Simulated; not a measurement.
# Geometry relaxation of SiN2H6O (charge +1)

The run: geometry relaxation of SiN2H6O, charge +1, multiplicity 2. Method and program: r2SCAN/def2-SVP, UKS.

The geometry comes from this level: PBE0-D4/def2-TZVP.

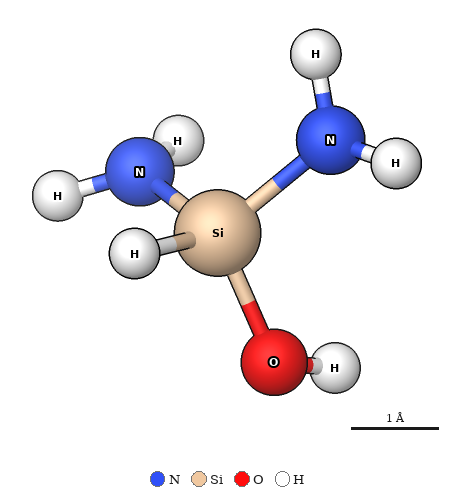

Figure 1. The input geometry (ball-and-stick view, seen at a tilt).

## Input
```yaml
crystal:
  periodic: [false, false, false]
  atoms:
    - {symbol: "N", position_ang: [-0.775500, 1.215500, -0.137800]}
    - {symbol: Si, position_ang: [0.492300, 0.085700, 0.087100]}
    - {symbol: "N", position_ang: [-0.248600, -1.249800, 0.847400]}
    - {symbol: O, position_ang: [1.206700, -0.118300, -1.384200]}
    - {symbol: H, position_ang: [-0.620700, 2.036300, -0.700200]}
    - {symbol: H, position_ang: [-1.413200, 1.405300, 0.618200]}
    - {symbol: H, position_ang: [1.642700, 0.459500, 0.944000]}
    - {symbol: H, position_ang: [-1.123500, -1.625000, 0.519700]}
    - {symbol: H, position_ang: [0.302300, -1.942900, 1.325300]}
    - {symbol: H, position_ang: [0.620800, -0.317400, -2.116600]}
basis:
  gaussian:
    orbitals: def2-SVP
total_charge: 1
magnetization:
  spin_polarized: true
  initial_magnetization: 1
hamiltonian:
  xc: r2scan
relax: {}
```

Launch command:
```bash
dft run in.yaml --threads 1 --pin off --max-ram 3480MiB --events-out events.jsonl --progress --plain --runs-dir runs
```

## Output
```
The last accepted step is kept in runs//last_step.txt (removed where the run ends without a failure and the disk answers)
Functional definition: r2SCAN
  name "r2SCAN"
  parameter k0 = 0.174
  parameter k1 = 0.065
  parameter a1 = 4.9479
  exchange = r2scan_x(k0 = k0, k1 = k1, a1 = a1)
  correlation = r2scan_c
1031 factors; their error is unknown
mean field evaluation 1: about -12959.6884 eV, gradient 8.1e1 eV
mean field evaluation 2: about -12905.6159 eV, gradient 1.3e2 eV
mean field evaluation 4: about -12979.9753 eV, gradient 3.6e1 eV
mean field evaluation 8: about -12985.2731 eV, gradient 1.2e1 eV
mean field evaluation 16: about -12986.2488 eV, gradient 1.6e-5 eV
mean field evaluation 32: about -12985.6633 eV, gradient 2.3e0 eV
mean field -12986.24881062 eV, -477.2358413946 hartree, gradient 2.4e-5 eV, S^2 0.757882; 5 other end points of the search recorded, 0 dependent functions left out
the calculation of the forces begins
reference -12986.24882089 eV, -477.2358417719 hartree; 21, 20 occupied and 69, 70 virtual orbitals, 1031 factors
relax step   1: F+E_penalty+E_count = -12986.24881062 eV  Δ(F+E_penalty+E_count) = +0.000e0 eV  max|allowed force component| = 2.507e0 eV/Å  Δτ_max = 0.0000 Å  (148 SCF iters, accepted)
these checks for a lower state are left out or cut short: starts, cluster_reference, orbital_swaps, neighbouring_geometries, increment
1031 factors; their error is unknown
mean field -12986.48144397 eV, -477.2443905126 hartree, gradient 3.5e-5 eV, S^2 0.758314; 1 other end points of the search recorded, 0 dependent functions left out
[... from here on the field's lines of each further geometry are left out, up to the last ...]
relax step   2: F+E_penalty+E_count = -12986.48144397 eV  Δ(F+E_penalty+E_count) = -2.326e-1 eV  max|allowed force component| = 1.469e0 eV/Å  Δτ_max = 0.1604 Å  (88 SCF iters, accepted)
relax step   3: F+E_penalty+E_count = -12986.56918046 eV  Δ(F+E_penalty+E_count) = -8.774e-2 eV  max|allowed force component| = 1.441e0 eV/Å  Δτ_max = 0.1950 Å  (89 SCF iters, accepted)
relax step   4: F+E_penalty+E_count = -12986.63893344 eV  Δ(F+E_penalty+E_count) = -6.975e-2 eV  max|allowed force component| = 9.862e-1 eV/Å  Δτ_max = 0.1773 Å  (83 SCF iters, accepted)
relax step   5: F+E_penalty+E_count = -12986.74870447 eV  Δ(F+E_penalty+E_count) = -1.098e-1 eV  max|allowed force component| = 4.213e-1 eV/Å  Δτ_max = 0.2000 Å  (95 SCF iters, accepted)
relax step   6: F+E_penalty+E_count = -12986.82052378 eV  Δ(F+E_penalty+E_count) = -7.182e-2 eV  max|allowed force component| = 3.572e-1 eV/Å  Δτ_max = 0.2000 Å  (81 SCF iters, accepted)
relax step   7: F+E_penalty+E_count = -12986.89252011 eV  Δ(F+E_penalty+E_count) = -7.200e-2 eV  max|allowed force component| = 3.376e-1 eV/Å  Δτ_max = 0.2000 Å  (93 SCF iters, accepted)
relax step   8: F+E_penalty+E_count = -12986.94348782 eV  Δ(F+E_penalty+E_count) = -5.097e-2 eV  max|allowed force component| = 2.251e-1 eV/Å  Δτ_max = 0.2000 Å  (62 SCF iters, accepted)
relax step   9: F+E_penalty+E_count = -12986.97689750 eV  Δ(F+E_penalty+E_count) = -3.341e-2 eV  max|allowed force component| = 2.101e-1 eV/Å  Δτ_max = 0.2000 Å  (37 SCF iters, accepted)
relax step  10: F+E_penalty+E_count = -12986.98452005 eV  Δ(F+E_penalty+E_count) = -7.623e-3 eV  max|allowed force component| = 2.486e-1 eV/Å  Δτ_max = 0.2000 Å  (36 SCF iters, accepted)
relax step  11: F+E_penalty+E_count = -12986.98573719 eV  Δ(F+E_penalty+E_count) = -1.217e-3 eV  max|allowed force component| = 2.933e-1 eV/Å  Δτ_max = 0.0208 Å  (36 SCF iters, accepted)
relax step  12: F+E_penalty+E_count = -12986.96501344 eV  Δ(F+E_penalty+E_count) = +2.072e-2 eV  max|allowed force component| = 1.058e0 eV/Å  Δτ_max = 0.0716 Å  (37 SCF iters, rejected (line search))
relax step  13: F+E_penalty+E_count = -12986.98532183 eV  Δ(F+E_penalty+E_count) = +4.154e-4 eV  max|allowed force component| = 3.913e-1 eV/Å  Δτ_max = 0.0358 Å  (37 SCF iters, rejected (line search))
relax step  14: F+E_penalty+E_count = -12986.99023902 eV  Δ(F+E_penalty+E_count) = -4.502e-3 eV  max|allowed force component| = 2.652e-2 eV/Å  Δτ_max = 0.0178 Å  (37 SCF iters, accepted)
relax step  15: F+E_penalty+E_count = -12986.99053186 eV  Δ(F+E_penalty+E_count) = -2.928e-4 eV  max|allowed force component| = 3.169e-2 eV/Å  Δτ_max = 0.0219 Å  (34 SCF iters, accepted)
relax step  16: F+E_penalty+E_count = -12986.99056289 eV  Δ(F+E_penalty+E_count) = -3.103e-5 eV  max|allowed force component| = 1.163e-2 eV/Å  Δτ_max = 0.0044 Å  (29 SCF iters, accepted)
relax step  17: F+E_penalty+E_count = -12986.99059384 eV  Δ(F+E_penalty+E_count) = -3.095e-5 eV  max|allowed force component| = 5.409e-3 eV/Å  Δτ_max = 0.0104 Å  (36 SCF iters, accepted)
relax step  18: F+E_penalty+E_count = -12986.99060609 eV  Δ(F+E_penalty+E_count) = -1.225e-5 eV  max|allowed force component| = 1.287e-2 eV/Å  Δτ_max = 0.0138 Å  (36 SCF iters, accepted)
the calculation of the forces begins
reference -12986.99061905 eV, -477.2631023517 hartree; 21, 20 occupied and 69, 70 virtual orbitals, 1031 factors
relax step  19: F+E_penalty+E_count = -12986.99060835 eV  Δ(F+E_penalty+E_count) = -2.262e-6 eV  max|allowed force component| = 6.579e-3 eV/Å  Δτ_max = 0.0017 Å  (29 SCF iters, accepted)
1031 factors; their error is unknown
mean field evaluation 224: about -12984.1764 eV, gradient 2.6e1 eV
```

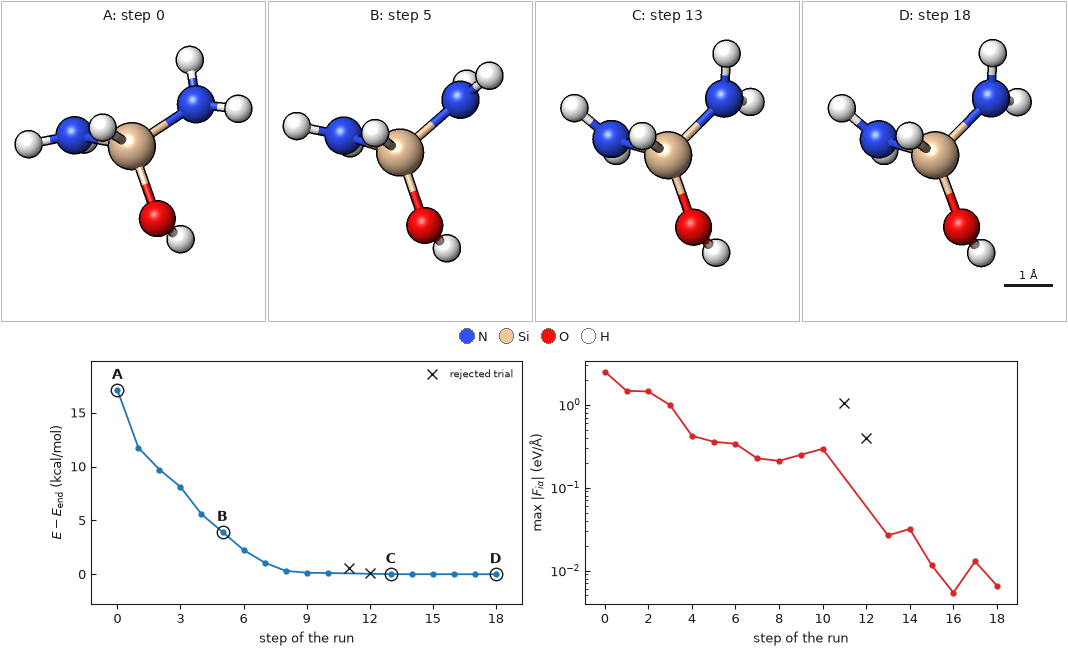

Figure 2. Frames of the relaxation (ball-and-stick view, seen at a tilt) above the curves, on which the letters mark them (the first geometry is step 0 here and step 1 in the log).

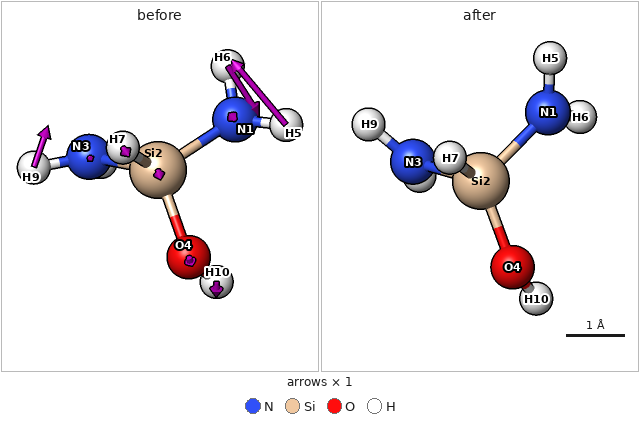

Figure 3. Before (left) and after (right) the relaxation, at one scale (ball-and-stick view, seen at a tilt). The pink arrows give the displacements, at true length. The energy falls by 17.1 kcal/mol in 18 geometry steps. Largest force component: 2.5 eV/Å at the start, 0.0066 eV/Å at the end. The line search rejected the trial steps at points 11, 12 (counted from 0) and went back. The largest move after the best rigid fit is that of H5, 1.53 Å. By element the largest moves are H 1.53 Å, O 0.27 Å, N 0.25 Å, Si 0.24 Å. Distances before and after: N1–Si2 1.713 → 1.765 Å, Si2–O4 1.648 → 1.608 Å, Si2–H7 1.482 → 1.464 Å, N1–H5 1.007 → 1.024 Å. Among the angles that change: Si2–O4–H10 116.3° → 133.5°, O4–Si2–H7 102.2° → 113.3°, N1–Si2–H7 118.9° → 109.5°. (Atoms are counted from 1 in the order of the input.)

```
mean field -12986.99060835 eV, -477.2631019585 hartree, gradient 1.1e-5 eV, S^2 0.758803; 1 other end points of the search recorded, 0 dependent functions left out
the calculation of the forces begins
reference -12986.99061905 eV, -477.2631023517 hartree; 21, 20 occupied and 69, 70 virtual orbitals, 1031 factors
Total energy: -12986.99061905 eV, -477.2631023517 hartree
Atom 0 at    -0.636915     1.269898     0.037393 Å, force    -0.000211    -0.000415    -0.000642 eV/Å
Atom 1 at     0.672595     0.094446    -0.100720 Å, force    -0.000076     0.001679     0.002944 eV/Å
Atom 2 at    -0.152307    -1.182687     0.796013 Å, force    -0.000659    -0.000290     0.000052 eV/Å
Atom 3 at     1.034232    -0.303717    -1.616496 Å, force    -0.003416    -0.002200    -0.006579 eV/Å
Atom 4 at    -0.669581     1.974364     0.780039 Å, force     0.000625    -0.000662    -0.000279 eV/Å
Atom 5 at    -1.533246     1.205863    -0.452197 Å, force     0.000036     0.000217     0.000279 eV/Å
Atom 6 at     1.828591     0.559784     0.666847 Å, force    -0.000074    -0.000077    -0.000086 eV/Å
Atom 7 at    -0.955383    -1.714247     0.449994 Å, force    -0.000098    -0.000271     0.000043 eV/Å
Atom 8 at    -0.018082    -1.325783     1.801184 Å, force     0.000318     0.000263    -0.000440 eV/Å
Atom 9 at     0.513396    -0.629020    -2.359157 Å, force     0.003554     0.001756     0.004706 eV/Å
Dipole moment:    -0.810762    -0.046527     0.360186 e Å
```

## Trajectory as extended XYZ (Å, eV, eV/Å), 10 of the 19 frames kept, from step=1 to step=19
```
10
Properties=species:S:1:pos:R:3:forces:R:3 step=1 energy=-12986.24881
N    -0.7755    1.2155   -0.1378   -0.2452   0.0974   0.3601
Si    0.4923    0.0857    0.0871    2.5069   0.7224  -0.5818
N    -0.2486   -1.2498    0.8474   -0.6306  -0.2723   0.2506
O     1.2067   -0.1183   -1.3842   -0.2414  -0.3460   0.4640
H    -0.6207    2.0363   -0.7002    0.1063   0.7139  -0.4001
H    -1.4132    1.4053    0.6182   -0.9318   0.1027   0.3149
H     1.6427    0.4595    0.9440   -0.1707   0.1961   0.0290
H    -1.1235   -1.6250    0.5197   -0.7041  -0.4713  -0.1678
H     0.3023   -1.9429    1.3253    0.4196  -0.6060   0.4495
H     0.6208   -0.3174   -2.1166   -0.1090  -0.1369  -0.7184
10
Properties=species:S:1:pos:R:3:forces:R:3 step=3 energy=-12986.56918
N    -0.7033    1.2923   -0.0733   -1.3771   0.0717   0.7793
Si    0.5941    0.1048    0.0659    0.3002  -0.1421  -0.3539
N    -0.2442   -1.2367    0.8453    0.0038  -0.0059  -0.0443
O     1.1906   -0.2187   -1.4386   -0.4143   0.0230   0.3505
H    -0.5503    2.2294   -0.4827   -0.1294  -0.2699   0.3345
H    -1.6389    1.2071    0.4388    1.4415   0.2099  -1.0207
H     1.7166    0.5372    0.9131   -0.0191   0.0009  -0.0740
H    -1.1415   -1.6154    0.5206    0.1205   0.0117   0.0693
H     0.2747   -1.9393    1.3869   -0.1011   0.1191  -0.0360
H     0.5854   -0.4118   -2.1732    0.1749  -0.0183  -0.0046
10
Properties=species:S:1:pos:R:3:forces:R:3 step=5 energy=-12986.74870
N    -0.6861    1.2854   -0.0228   -0.4213   0.2619  -0.0279
Si    0.5999    0.0850   -0.0011    0.2609  -0.0266   0.2762
N    -0.2342   -1.2037    0.8407   -0.1111  -0.1546  -0.1746
O     1.1601   -0.2317   -1.4916   -0.1587  -0.1275  -0.1293
H    -0.5077    2.2965   -0.1197   -0.0663  -0.2396   0.2093
H    -1.6779    1.0874    0.1774    0.2977   0.1125  -0.1859
H     1.7292    0.5215    0.8081    0.1592   0.1217   0.1213
H    -1.0888   -1.6422    0.4846    0.0129  -0.0377   0.0992
H     0.2000   -1.7876    1.5624   -0.0058   0.1294   0.0152
H     0.5888   -0.4617   -2.2350    0.0326  -0.0395  -0.2036
10
Properties=species:S:1:pos:R:3:forces:R:3 step=7 energy=-12986.89252
N    -0.6716    1.2848   -0.0041   -0.1261   0.1348   0.0114
Si    0.6211    0.0737   -0.0467    0.0151   0.1036  -0.0710
N    -0.2081   -1.2127    0.8044    0.0560  -0.1359   0.1774
O     1.1149   -0.2816   -1.5501   -0.1199  -0.0350   0.0598
H    -0.5032    2.2640    0.2765   -0.1308  -0.3376   0.0508
H    -1.6758    1.0832   -0.1143    0.3014   0.1320  -0.0411
H     1.7465    0.5359    0.7644    0.0446   0.0231   0.0116
H    -1.0471   -1.7098    0.4941    0.0280   0.0113  -0.0059
H     0.1386   -1.5921    1.6948   -0.0925   0.1224  -0.1326
H     0.5680   -0.4966   -2.3161    0.0242  -0.0187  -0.0605
10
Properties=species:S:1:pos:R:3:forces:R:3 step=9 energy=-12986.97690
N    -0.6452    1.2755    0.0093   -0.0007   0.1191   0.1235
Si    0.6531    0.0816   -0.0883   -0.0507   0.0337  -0.0483
N    -0.1722   -1.2003    0.7954    0.0585  -0.0164   0.1359
O     1.0660   -0.3258   -1.5942   -0.0460   0.0038   0.0520
H    -0.5839    2.0959    0.6287   -0.0646  -0.2101  -0.1101
H    -1.5950    1.1509   -0.3552    0.0841   0.0412   0.0044
H     1.7815    0.5560    0.7147    0.0282  -0.0208  -0.0331
H    -0.9796   -1.7395    0.4713    0.0165   0.0239  -0.0176
H     0.0374   -1.3995    1.7804   -0.0524   0.0309  -0.0912
H     0.5212   -0.5460   -2.3592    0.0270  -0.0053  -0.0156
10
Properties=species:S:1:pos:R:3:forces:R:3 step=11 energy=-12986.98574
N    -0.6434    1.2761    0.0315    0.0131  -0.2083  -0.1687
Si    0.6552    0.0921   -0.0915    0.1539   0.0033  -0.0740
N    -0.1523   -1.1882    0.8132   -0.1592  -0.0136  -0.2933
O     1.0270   -0.3357   -1.5953   -0.0110   0.0011  -0.0492
H    -0.6585    1.9874    0.7610   -0.0517   0.1662   0.1398
H    -1.5411    1.2095   -0.4566    0.0174   0.0300   0.0491
H     1.8266    0.5507    0.6545   -0.0204   0.0302   0.0715
H    -0.9479   -1.7297    0.4575    0.0801   0.0410   0.0806
H    -0.0103   -1.3354    1.8111    0.0090  -0.0458   0.2390
H     0.5281   -0.5779   -2.3824   -0.0311  -0.0040   0.0051
10
Properties=species:S:1:pos:R:3:forces:R:3 step=13 energy=-12986.98532 accepted=F
N    -0.6387    1.2617    0.0425    0.1336  -0.0018  -0.0295
Si    0.6861    0.0951   -0.1008   -0.3913  -0.1236  -0.0061
N    -0.1613   -1.1846    0.7970    0.2172   0.1492  -0.0153
O     1.0362   -0.3121   -1.6188   -0.0041   0.0103   0.0357
H    -0.6654    1.9901    0.7619    0.0173  -0.0304   0.0230
H    -1.5373    1.1946   -0.4422    0.0158  -0.0414  -0.0107
H     1.8385    0.5599    0.6748   -0.0129  -0.0261  -0.0314
H    -0.9547   -1.7329    0.4561   -0.0120   0.0310  -0.0519
H    -0.0284   -1.3173    1.8042   -0.0086  -0.0003  -0.0069
H     0.5083   -0.6057   -2.3718    0.0450   0.0331   0.0930
10
Properties=species:S:1:pos:R:3:forces:R:3 step=15 energy=-12986.99053
N    -0.6358    1.2681    0.0335   -0.0001  -0.0063   0.0028
Si    0.6730    0.0922   -0.1000   -0.0019  -0.0125  -0.0317
N    -0.1525   -1.1835    0.7995   -0.0035   0.0088   0.0016
O     1.0363   -0.3152   -1.6136   -0.0040   0.0058   0.0191
H    -0.6653    1.9769    0.7720   -0.0008   0.0046   0.0036
H    -1.5360    1.1976   -0.4479    0.0017   0.0011  -0.0031
H     1.8290    0.5561    0.6678    0.0038   0.0028   0.0033
H    -0.9518   -1.7203    0.4527    0.0014  -0.0002  -0.0031
H    -0.0241   -1.3185    1.8065    0.0030  -0.0039   0.0029
H     0.5105   -0.6044   -2.3675    0.0004  -0.0002   0.0045
10
Properties=species:S:1:pos:R:3:forces:R:3 step=17 energy=-12986.99059
N    -0.6365    1.2689    0.0356   -0.0010   0.0009   0.0002
Si    0.6727    0.0934   -0.1002    0.0025  -0.0003  -0.0012
N    -0.1527   -1.1827    0.7979   -0.0004  -0.0005   0.0004
O     1.0350   -0.3092   -1.6148    0.0032   0.0029   0.0054
H    -0.6677    1.9763    0.7755    0.0002  -0.0003   0.0006
H    -1.5343    1.2019   -0.4508    0.0000   0.0007  -0.0004
H     1.8288    0.5582    0.6677   -0.0018  -0.0007  -0.0017
H    -0.9541   -1.7164    0.4513    0.0001  -0.0002   0.0001
H    -0.0196   -1.3241    1.8035    0.0001   0.0000   0.0000
H     0.5117   -0.6172   -2.3628   -0.0028  -0.0025  -0.0034
10
Properties=species:S:1:pos:R:3:forces:R:3 step=19 energy=-12986.99061
N    -0.6369    1.2699    0.0374   -0.0002  -0.0004  -0.0006
Si    0.6726    0.0944   -0.1007   -0.0001   0.0017   0.0029
N    -0.1523   -1.1827    0.7960   -0.0007  -0.0003   0.0001
O     1.0342   -0.3037   -1.6165   -0.0034  -0.0022  -0.0066
H    -0.6696    1.9744    0.7800    0.0006  -0.0007  -0.0003
H    -1.5332    1.2059   -0.4522    0.0000   0.0002   0.0003
H     1.8286    0.5598    0.6668   -0.0001  -0.0001  -0.0001
H    -0.9554   -1.7142    0.4500   -0.0001  -0.0003   0.0000
H    -0.0181   -1.3258    1.8012    0.0003   0.0003  -0.0004
H     0.5134   -0.6290   -2.3592    0.0036   0.0018   0.0047
```

## Summary

| quantity | value |
| --- | --- |
| outcome | converged |
| total energy | −477.263102 hartree |
| basis functions | 90 |
| largest force | 0.008 eV/Å |
| ⟨S²⟩ | 0.759 |
| SCF solution under orbital rotations | stable |
| hardware | 1 thread of Arm Neoverse V2, 112 GiB of memory available, shared host |
| wall time | 4.7 min |
| peak memory | 0.25 GiB |
